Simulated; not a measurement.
# Band structure of ZrSi₂N₄ monolayer

ZrSi₂N₄ monolayer, with a = 3.030 Å in the plane. The bands below were taken from a PBE calculation by the program (a plane-wave cutoff of 420 eV and 18 × 18 × 1 k-points). Zero is the top of the valence band.

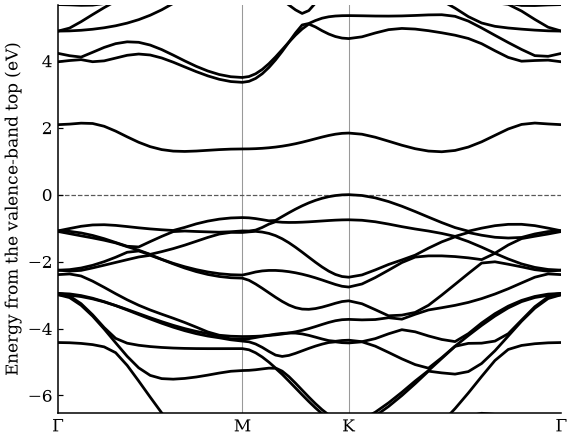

On the lines shown, the highest filled state is at K, the lowest empty one between K and Γ (about 44 % of the way from K). That makes an indirect gap of 1.28 eV. Vertical transitions start at 1.80 eV, between K and Γ (about 19 % of the way from K). Another minimum, between M and Γ (about 31 % of the way from M), lies only 10 meV higher. Gaps from PBE tend to fall short of measured ones, often by a third or more.

| point | highest filled (eV) | lowest empty (eV) | difference (eV) |
| --- | --- | --- | --- |
| Γ | −1.08 | 2.09 | 3.17 |
| M | −0.68 | 1.37 | 2.05 |
| K | 0.00 | 1.84 | 1.84 |

The run (SCF, bands and DOS, PBE-D3(BJ), ZrSi2N4, 7 atoms, k-mesh 18×18×1, cutoff 420 eV) took 22 s on 2 threads of Arm Neoverse V2, shared host.
